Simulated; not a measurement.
## Ga₂AsN: molecular dynamics (part 1 of 3)

- system: Ga₂AsN (16 atoms in the cell)
- method: DFT, r2SCAN, plane waves, PAW, no spin polarisation

The structure was built on a prototype by a generator; it need not be a known phase. The geometry comes from this level: r2SCAN. It belongs to a series of runs on one base structure; here: nve at 2200 K. Figures and captions count atoms from 1; the log counts them from 0 in places.

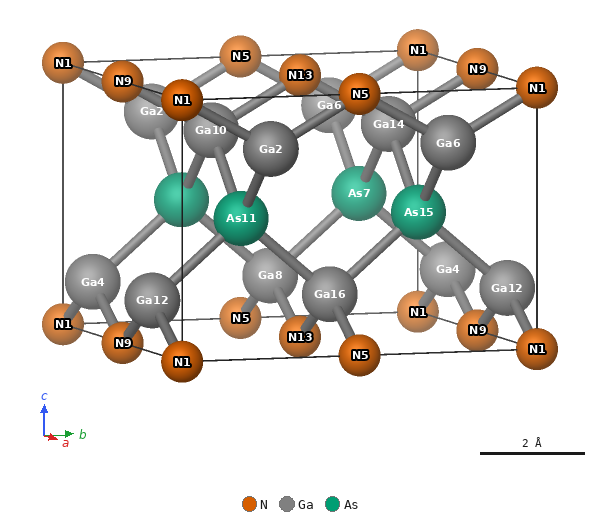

Fig. 1: The input geometry (ball-and-stick view of the cell of the calculation, seen slightly off an axis; atoms are numbered from 1 in the order of the input). An atom can appear more than once, as a periodic image. Near neighbours in the periodic cell (some may lie outside the picture): N has 4 Ga at 2.06 Å; Ga has 2 As at 2.36 Å and 2 N at 2.06 Å; As has 4 Ga at 2.36 Å.

### Input
```yaml
crystal:
  lattice:
    - [7.2078651596, 0.0, 0.0]
    - [0.0, 7.2078651596, 0.0]
    - [0.0, 0.0, 5.06376931]
  atoms:
    - { symbol: "N", position: [0.0, 0.0, 0.0] }
    - { symbol: Ga, position: [0.0, 0.25, 0.8016276158] }
    - { symbol: As, position: [0.25, 0.25, 0.5] }
    - { symbol: Ga, position: [0.25, 0.0, 0.1983723842] }
    - { symbol: "N", position: [0.0, 0.5, 0.0] }
    - { symbol: Ga, position: [0.0, 0.75, 0.8016276158] }
    - { symbol: As, position: [0.25, 0.75, 0.5] }
    - { symbol: Ga, position: [0.25, 0.5, 0.1983723842] }
    - { symbol: "N", position: [0.5, 0.0, 0.0] }
    - { symbol: Ga, position: [0.5, 0.25, 0.8016276158] }
    - { symbol: As, position: [0.75, 0.25, 0.5] }
    - { symbol: Ga, position: [0.75, 0.0, 0.1983723842] }
    - { symbol: "N", position: [0.5, 0.5, 0.0] }
    - { symbol: Ga, position: [0.5, 0.75, 0.8016276158] }
    - { symbol: As, position: [0.75, 0.75, 0.5] }
    - { symbol: Ga, position: [0.75, 0.5, 0.1983723842] }
kpoints:
  mp_grid: { grid: [2, 2, 4] }
hamiltonian:
  xc: r2scan
scf:
  occupations: { method: fermi_dirac, width: 0.19 }
md:
  ensemble: nve
  temperature: 2200
  timestep: 2.0
  n_steps: 20
  initial_velocities: maxwell_boltzmann
  seed: 9300
```

Run on 4 threads of Arm Neoverse V1, 112 GiB of memory available, shared host.

Launch command:
```bash
dft run input.yaml --threads 4 --pin off --max-ram 3686MiB --backend cpu --events-out ev --progress --plain --runs-dir out
```

### Output
```
Warning: md: disabling space-group detection — thermal motion breaks the input geometry's symmetry, so no spatial operation reduces the k-mesh or symmetrises the density; time reversal is kept, so that k and −k are solved as one point where they differ and the mesh holds both, and exact exchange and, on two spinor components, a DFT+U term hold to it where the run has them: on two components no moment then forms, and a state that bears one, which a typed moment (crystal.atoms[].spin; refused beside efield: under a hybrid functional) reaches, can lie lower, under hf by electronvolts; crystal.symmetry.detect: false (a key that needs symmetry detection or time reversal refuses this as the deck is read) with time_reversal: false beside it drops time reversal too
band count auto-derived: 115 (N_el = 184.0; filled up to band 92; 111 by the electrons, moments and atoms)
Engine: dft, aarch64-unknown-linux-gnu
Pseudopotentials: kind: paw
Pseudopotential: N, paw, valence charge 5, recommended cutoff 500 eV (meta_gga), N.paw
Pseudopotential: Ga, paw, valence charge 13, recommended cutoff 500 eV (meta_gga), Ga.paw
Pseudopotential: As, paw, valence charge 15, recommended cutoff 500 eV (meta_gga), As.paw
Functional definition: r2SCAN
  parameter k0 = 0.174
  parameter k1 = 0.065
  parameter a1 = 4.9479
  exchange = r2scan_x(k0 = k0, k1 = k1, a1 = a1)
  correlation = r2scan_c
Crystal: 16 atoms, lattice volume = 263.080 Å³
Basis set: ecut = 500 eV, 6691 PW (Γ), exchange–correlation on 216×216×160 points (64 copies of the dense FFT grid, shifted against one another)
Bands: 115, of which v1, the nominal top of the filled ones, is band 92 counted from 1 (91 counted from 0)
Symmetry: 1 space group operations
k-points: 12 of 16 (time reversal used)
Non-local potential: N, projectors of the file, l = 0: 2, l = 1: 2, l = 2: 1
Non-local potential: Ga, projectors of the file, l = 0: 2, l = 1: 2, l = 2: 3, l = 3: 1
Non-local potential: As, projectors of the file, l = 0: 2, l = 1: 2, l = 2: 3, l = 3: 1
PAW form: soft (Blöchl's): semilocal exchange-correlation on the pseudo side does not see the compensation charge
PAW frozen core: N, regenerated for the run's functional (the file was generated under x = pbe(κ = 0.804, μ = 0.2195149727645171), c = pbe(β = 0.06672455060314922))
PAW frozen core: Ga, regenerated for the run's functional (the file was generated under x = pbe(κ = 0.804, μ = 0.2195149727645171), c = pbe(β = 0.06672455060314922))
PAW frozen core: As, regenerated for the run's functional (the file was generated under x = pbe(κ = 0.804, μ = 0.2195149727645171), c = pbe(β = 0.06672455060314922))
PAW one-centre angular grid: N, 302 points (default); XC on 160 Gauss nodes
PAW one-centre angular grid: Ga, 590 points (default); XC on 160 Gauss nodes
PAW one-centre angular grid: As, 590 points (default); XC on 160 Gauss nodes
Initial density: superposition of atomic densities (neutral atoms: chi_scale 0, normalization atom), corrected by the library's trained network
Initial wavefunctions: pseudopotential atomic-orbital guess
Functional: x = r2scan, c = r2scan; τ floored in thin density (d = 2e-4 eV/Å³)
SCF iter   1: F=—  HF=-51322.591705 eV  |F-HF|=—  |Δ(HF+E_count)|=         —  Δρ=1.10e-2  dr2=1.97e-1  dr2_τ=2.11e-1  ethr=1.77e-3  ⟨swp⟩=5.2  Hψ=5330  notcnv=0  defer=4
preconditioner: auto → LDOS  [insulator: Δε(μ)=0.527 eV  Ē_g=16.505 eV  σ=0.190 eV  W_gap=0.59  n_scr=68 (ndim 8)  ℏωp=27.5 eV  f_vac=0.024  D(μ)=1.41/eV (n_scr^D=4)  ε∞_Penn≈3.8  β→1.0]
SCF iter   2: F=—  HF=-51322.878425 eV  |F-HF|=—  |Δ(HF+E_count)|=   2.87e-1  Δρ=8.96e-3  dr2=2.11e-1  dr2_τ=1.05e-2  ethr=1.07e-4  ⟨swp⟩=2.0  Hψ=2932  notcnv=0  defer=44
SCF iter   3: F=—  HF=-51322.738458 eV  |F-HF|=—  |Δ(HF+E_count)|=   1.40e-1  Δρ=2.68e-3  dr2=1.74e-2  dr2_τ=1.59e-3  ethr=1.07e-4  ⟨swp⟩=2.0  Hψ=2670  notcnv=0  defer=44
SCF iter   4: F=—  HF=-51322.732644 eV  |F-HF|=—  |Δ(HF+E_count)|=   5.81e-3  Δρ=7.86e-4  dr2=1.67e-3  dr2_τ=2.35e-4  ethr=9.48e-6  ⟨swp⟩=2.0  Hψ=2263  notcnv=0  defer=44
SCF iter   5: F=—  HF=-51322.731941 eV  |F-HF|=—  |Δ(HF+E_count)|=   7.03e-4  Δρ=6.73e-5  dr2=2.50e-5  dr2_τ=2.74e-6  ethr=9.08e-7  ⟨swp⟩=2.0  Hψ=2443  notcnv=0  defer=44
SCF iter   6: F=—  HF=-51322.731922 eV  |F-HF|=—  |Δ(HF+E_count)|=   1.85e-5  Δρ=3.20e-5  dr2=1.90e-6  dr2_τ=2.19e-7  ethr=1.36e-8  ⟨swp⟩=2.0  Hψ=2451  notcnv=0  defer=44
SCF iter   7: F=—  HF=-51322.731984 eV  |F-HF|=—  |Δ(HF+E_count)|=   6.12e-5  Δρ=6.98e-6  dr2=5.58e-8  dr2_τ=4.87e-9  ethr=1.03e-9  ⟨swp⟩=2.0  Hψ=2460  notcnv=0  defer=44
SCF iter   8: F=-51322.731984 eV  HF=-51322.731984 eV  |F-HF|=3.45e-9  |Δ(HF+E_count)|=   1.18e-7  Δρ=1.69e-6  dr2=5.57e-9  dr2_τ=3.37e-10  ethr=8.70e-12  ⟨swp⟩=4.0  Hψ=4254  notcnv=0
SCF 1 converged in 8 iterations: F = -51322.731984 eV  dr2 = 5.57e-9
  greatest PAW one-centre occupation: 0.999 electrons in one spin orbital (limit 2), on the As atom at site 14 (counted from 0), in its partial waves of l = 2
md step     0: t =     0.00 fs  T =  2200.0 K  F+E_penalty+E_count = -51322.73198381 eV  E_kin = 4.265580 eV  conserved = -51318.46640384 eV  (8 SCF iters)
Initial density: handed on by an earlier stage of this run
Initial wavefunctions: those handed on with the density
iter 1 solved again at ethr=8.78e-6 eV; its pass at ethr=3.10e-3 eV (dr2=1.61e-2 eV) is discarded
SCF iter   1: F=—  HF=-51322.646015 eV  |F-HF|=—  |Δ(HF+E_count)|=         —  Δρ=3.61e-3  dr2=1.61e-2  dr2_τ=1.39e-1  ethr=8.78e-6  ⟨swp⟩=2.1  Hψ=6981  notcnv=0
preconditioner: auto → LDOS  [insulator: Δε(μ)=0.488 eV  Ē_g=16.394 eV  σ=0.190 eV  W_gap=0.55  n_scr=68 (ndim 8)  ℏωp=27.5 eV  f_vac=0.025  D(μ)=1.54/eV (n_scr^D=4)  ε∞_Penn≈3.8  β→1.0]
SCF iter   2: F=—  HF=-51322.682204 eV  |F-HF|=—  |Δ(HF+E_count)|=   3.62e-2  Δρ=1.46e-3  dr2=1.10e-2  dr2_τ=1.77e-4  ethr=8.78e-6  ⟨swp⟩=2.0  Hψ=2334  notcnv=0
SCF iter   3: F=—  HF=-51322.678830 eV  |F-HF|=—  |Δ(HF+E_count)|=   3.37e-3  Δρ=4.33e-4  dr2=5.42e-4  dr2_τ=1.66e-5  ethr=5.97e-6  ⟨swp⟩=2.0  Hψ=2160  notcnv=0
SCF iter   4: F=—  HF=-51322.678870 eV  |F-HF|=—  |Δ(HF+E_count)|=   3.99e-5  Δρ=2.20e-4  dr2=2.42e-4  dr2_τ=1.52e-5  ethr=2.95e-7  ⟨swp⟩=2.0  Hψ=2348  notcnv=0
SCF iter   5: F=—  HF=-51322.678818 eV  |F-HF|=—  |Δ(HF+E_count)|=   5.21e-5  Δρ=7.36e-5  dr2=2.57e-5  dr2_τ=2.13e-6  ethr=1.31e-7  ⟨swp⟩=2.0  Hψ=1600  notcnv=0
SCF iter   6: F=—  HF=-51322.678814 eV  |F-HF|=—  |Δ(HF+E_count)|=   3.59e-6  Δρ=2.42e-5  dr2=2.10e-6  dr2_τ=1.28e-7  ethr=1.40e-8  ⟨swp⟩=2.0  Hψ=1662  notcnv=0
SCF iter   7: F=—  HF=-51322.678887 eV  |F-HF|=—  |Δ(HF+E_count)|=   7.24e-5  Δρ=6.69e-6  dr2=1.25e-7  dr2_τ=8.51e-9  ethr=1.14e-9  ⟨swp⟩=2.0  Hψ=1673  notcnv=0
SCF iter   8: F=-51322.678887 eV  HF=-51322.678887 eV  |F-HF|=1.67e-9  |Δ(HF+E_count)|=   2.37e-8  Δρ=1.60e-6  dr2=5.66e-9  dr2_τ=5.37e-10  ethr=8.70e-12  ⟨swp⟩=3.0  Hψ=5634  notcnv=0
SCF 2 converged in 8 iterations: F = -51322.678887 eV  dr2 = 5.66e-9
  greatest PAW one-centre occupation: 0.999 electrons in one spin orbital (limit 2), on the As atom at site 10 (counted from 0), in its partial waves of l = 2
md step     1: t =     2.00 fs  T =  2172.7 K  F+E_penalty+E_count = -51322.67888664 eV  E_kin = 4.212689 eV  conserved = -51318.46619716 eV  (8 SCF iters)
[... from here on the SCF iterations and repeated set-up lines of each step are left out, up to the last step ...]
SCF 3 converged in 8 iterations: F = -51322.526857 eV  dr2 = 6.88e-9
md step     2: t =     4.00 fs  T =  2094.7 K  F+E_penalty+E_count = -51322.52685698 eV  E_kin = 4.061441 eV  conserved = -51318.46541550 eV  (8 SCF iters)
SCF 4 converged in 8 iterations: F = -51322.289110 eV  dr2 = 6.94e-9
md step     3: t =     6.00 fs  T =  1972.8 K  F+E_penalty+E_count = -51322.28911003 eV  E_kin = 3.825081 eV  conserved = -51318.46402950 eV  (8 SCF iters)
SCF 5 converged in 8 iterations: F = -51321.988469 eV  dr2 = 6.46e-9
md step     4: t =     8.00 fs  T =  1818.7 K  F+E_penalty+E_count = -51321.98846868 eV  E_kin = 3.526372 eV  conserved = -51318.46209638 eV  (8 SCF iters)
SCF 6 converged in 6 iterations: F = -51321.656127 eV  dr2 = 1.91e-9
md step     5: t =    10.00 fs  T =  1648.5 K  F+E_penalty+E_count = -51321.65612667 eV  E_kin = 3.196290 eV  conserved = -51318.45983694 eV  (6 SCF iters)
SCF 7 converged in 5 iterations: F = -51321.327936 eV  dr2 = 1.10e-9
md step     6: t =    12.00 fs  T =  1480.4 K  F+E_penalty+E_count = -51321.32793565 eV  E_kin = 2.870277 eV  conserved = -51318.45765886 eV  (5 SCF iters)
SCF 8 converged in 4 iterations: F = -51321.038057 eV  dr2 = 2.98e-9
md step     7: t =    14.00 fs  T =  1331.7 K  F+E_penalty+E_count = -51321.03805718 eV  E_kin = 2.582009 eV  conserved = -51318.45604818 eV  (4 SCF iters)
SCF 9 converged in 4 iterations: F = -51320.811652 eV  dr2 = 6.69e-10
md step     8: t =    16.00 fs  T =  1215.3 K  F+E_penalty+E_count = -51320.81165203 eV  E_kin = 2.356308 eV  conserved = -51318.45534376 eV  (4 SCF iters)
SCF 10 converged in 4 iterations: F = -51320.659788 eV  dr2 = 4.77e-9
md step     9: t =    18.00 fs  T =  1136.8 K  F+E_penalty+E_count = -51320.65978769 eV  E_kin = 2.204223 eV  conserved = -51318.45556473 eV  (4 SCF iters)
SCF 11 converged in 8 iterations: F = -51320.579055 eV  dr2 = 2.34e-9
md step    10: t =    20.00 fs  T =  1094.8 K  F+E_penalty+E_count = -51320.57905464 eV  E_kin = 2.122620 eV  conserved = -51318.45643488 eV  (8 SCF iters)
SCF 12 converged in 5 iterations: F = -51320.555602 eV  dr2 = 2.35e-9
md step    11: t =    22.00 fs  T =  1082.1 K  F+E_penalty+E_count = -51320.55560190 eV  E_kin = 2.098029 eV  conserved = -51318.45757262 eV  (5 SCF iters)
SCF 13 converged in 4 iterations: F = -51320.570865 eV  dr2 = 5.99e-9
md step    12: t =    24.00 fs  T =  1089.4 K  F+E_penalty+E_count = -51320.57086495 eV  E_kin = 2.112181 eV  conserved = -51318.45868390 eV  (4 SCF iters)
SCF 14 converged in 4 iterations: F = -51320.606163 eV  dr2 = 2.29e-9
md step    13: t =    26.00 fs  T =  1107.1 K  F+E_penalty+E_count = -51320.60616261 eV  E_kin = 2.146522 eV  conserved = -51318.45964048 eV  (4 SCF iters)
SCF 15 converged in 4 iterations: F = -51320.644991 eV  dr2 = 3.67e-9
md step    14: t =    28.00 fs  T =  1126.7 K  F+E_penalty+E_count = -51320.64499064 eV  E_kin = 2.184562 eV  conserved = -51318.46042882 eV  (4 SCF iters)
SCF 16 converged in 4 iterations: F = -51320.673569 eV  dr2 = 2.43e-9
md step    15: t =    30.00 fs  T =  1141.1 K  F+E_penalty+E_count = -51320.67356851 eV  E_kin = 2.212510 eV  conserved = -51318.46105871 eV  (4 SCF iters)
SCF 17 converged in 4 iterations: F = -51320.680902 eV  dr2 = 2.07e-9
md step    16: t =    32.00 fs  T =  1144.7 K  F+E_penalty+E_count = -51320.68090183 eV  E_kin = 2.219402 eV  conserved = -51318.46150020 eV  (4 SCF iters)
SCF 18 converged in 4 iterations: F = -51320.659320 eV  dr2 = 6.24e-9
md step    17: t =    34.00 fs  T =  1133.4 K  F+E_penalty+E_count = -51320.65931983 eV  E_kin = 2.197644 eV  conserved = -51318.46167626 eV  (4 SCF iters)
SCF 19 converged in 4 iterations: F = -51320.605579 eV  dr2 = 3.59e-9
md step    18: t =    36.00 fs  T =  1105.8 K  F+E_penalty+E_count = -51320.60557855 eV  E_kin = 2.144067 eV  conserved = -51318.46151163 eV  (4 SCF iters)
SCF 20 converged in 4 iterations: F = -51320.521857 eV  dr2 = 6.35e-9
md step    19: t =    38.00 fs  T =  1062.9 K  F+E_penalty+E_count = -51320.52185719 eV  E_kin = 2.060859 eV  conserved = -51318.46099776 eV  (4 SCF iters)
iter 1 solved again at ethr=4.61e-6 eV; its pass at ethr=3.10e-3 eV (dr2=8.48e-3 eV) is discarded
SCF iter   1: F=—  HF=-51320.403825 eV  |F-HF|=—  |Δ(HF+E_count)|=         —  Δρ=2.61e-3  dr2=8.88e-3  dr2_τ=8.77e-2  ethr=4.61e-6  ⟨swp⟩=2.0  Hψ=7047  notcnv=0
preconditioner: auto → LDOS  [metal: Δε(μ)=0.131 eV  Ē_g=16.332 eV  σ=0.190 eV  W_gap=0.17  n_scr=68 (ndim 8)  ℏωp=27.5 eV  f_vac=0.021  D(μ)=1.82/eV (n_scr^D=4)  β→1.0]
SCF iter   2: F=—  HF=-51320.417246 eV  |F-HF|=—  |Δ(HF+E_count)|=   1.34e-2  Δρ=1.25e-3  dr2=6.56e-3  dr2_τ=4.08e-4  ethr=4.61e-6  ⟨swp⟩=2.0  Hψ=2271  notcnv=0
SCF iter   3: F=—  HF=-51320.415851 eV  |F-HF|=—  |Δ(HF+E_count)|=   1.39e-3  Δρ=5.16e-4  dr2=9.44e-4  dr2_τ=9.42e-5  ethr=3.57e-6  ⟨swp⟩=2.0  Hψ=2247  notcnv=0
SCF iter   4: F=—  HF=-51320.415724 eV  |F-HF|=—  |Δ(HF+E_count)|=   1.27e-4  Δρ=1.32e-4  dr2=6.33e-5  dr2_τ=1.11e-5  ethr=5.13e-7  ⟨swp⟩=2.0  Hψ=2247  notcnv=0
SCF iter   5: F=—  HF=-51320.415720 eV  |F-HF|=—  |Δ(HF+E_count)|=   4.03e-6  Δρ=4.22e-5  dr2=5.81e-6  dr2_τ=9.87e-7  ethr=3.44e-8  ⟨swp⟩=2.1  Hψ=2222  notcnv=0
SCF iter   6: F=—  HF=-51320.415788 eV  |F-HF|=—  |Δ(HF+E_count)|=   6.83e-5  Δρ=9.80e-6  dr2=1.82e-7  dr2_τ=6.13e-8  ethr=3.16e-9  ⟨swp⟩=2.0  Hψ=2250  notcnv=0
SCF iter   7: F=—  HF=-51320.415788 eV  |F-HF|=—  |Δ(HF+E_count)|=   4.24e-8  Δρ=3.31e-6  dr2=2.63e-8  dr2_τ=3.37e-9  ethr=9.89e-11  ⟨swp⟩=2.0  Hψ=2262  notcnv=0
SCF iter   8: F=-51320.415788 eV  HF=-51320.415788 eV  |F-HF|=1.03e-9  |Δ(HF+E_count)|=   8.51e-9  Δρ=1.04e-6  dr2=2.49e-9  dr2_τ=1.53e-10  ethr=8.70e-12  ⟨swp⟩=4.0  Hψ=4284  notcnv=0
SCF 21 converged in 8 iterations: F = -51320.415788 eV  dr2 = 2.49e-9
md step    20: t =    40.00 fs  T =  1008.6 K  F+E_penalty+E_count = -51320.41578846 eV  E_kin = 1.955569 eV  conserved = -51318.46021959 eV  (8 SCF iters)
iter 1 solved again at ethr=1.36e-12 eV; its pass at ethr=3.10e-3 eV (dr2=2.51e-9 eV) is discarded
SCF iter   1: F=—  HF=-51320.415788 eV  |F-HF|=—  |Δ(HF+E_count)|=         —  Δρ=1.04e-6  dr2=2.49e-9  dr2_τ=1.53e-10  ethr=1.36e-12  ⟨swp⟩=2.7  Hψ=5251  notcnv=0
preconditioner: auto → LDOS  [metal: Δε(μ)=0.132 eV  Ē_g=16.332 eV  σ=0.190 eV  W_gap=0.17  n_scr=68 (ndim 8)  ℏωp=27.5 eV  f_vac=0.021  D(μ)=1.81/eV (n_scr^D=4)  β→1.0]
SCF iter   2: F=-51320.415788 eV  HF=-51320.415788 eV  |F-HF|=1.97e-9  |Δ(HF+E_count)|=   2.77e-9  Δρ=6.76e-7  dr2=2.07e-9  dr2_τ=7.48e-11  ethr=1.35e-12  ⟨swp⟩=4.0  Hψ=3765  notcnv=0
SCF 22 converged in 2 iterations: F = -51320.415788 eV  dr2 = 2.07e-9
```

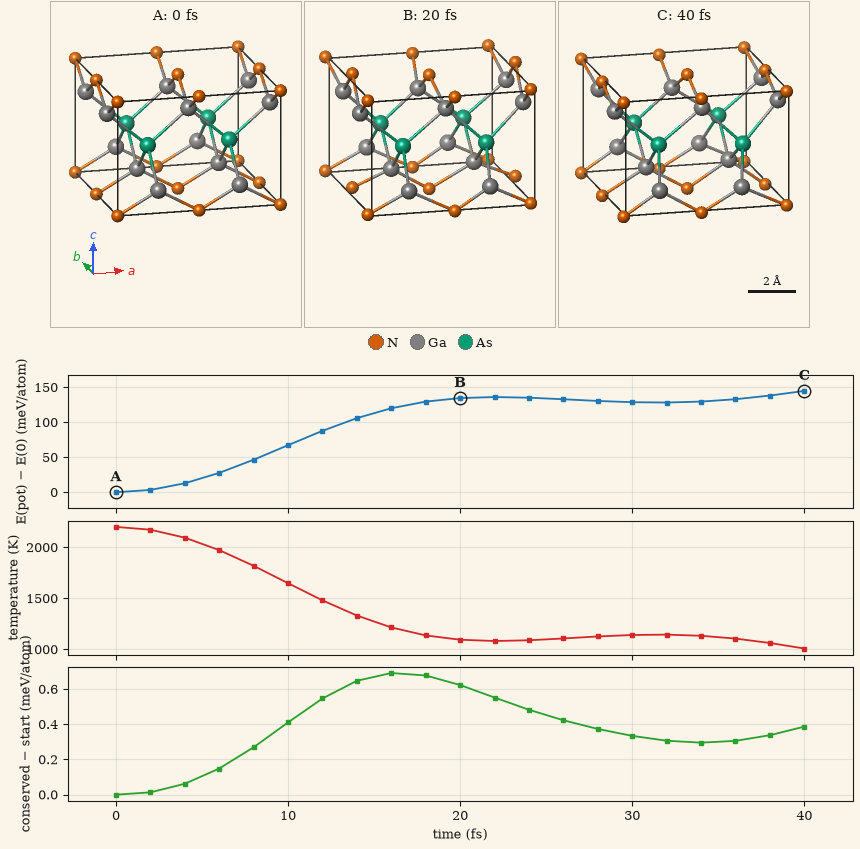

Fig. 2: Frames of the molecular dynamics (ball-and-stick, simulation cell, seen slightly off an axis) above the curves, on which the letters mark them. The trajectory kept here has 21 frames over 40 fs. The temperature starts at 2200 K, ranges from 1009 to 2200 K and averages 1100 K over the second half. The potential energy ends 144.8 meV/atom above its first value. The conserved quantity stays within 0.69 meV/atom. With the common drift removed, the root-mean-square displacement is 0.25 Å.

Cost: the r2SCAN dynamics run behind this (16 atoms in its input) took 5.7 min of wall time on 4 threads of Arm Neoverse V1. The machine was shared with other jobs. The program was a development build.
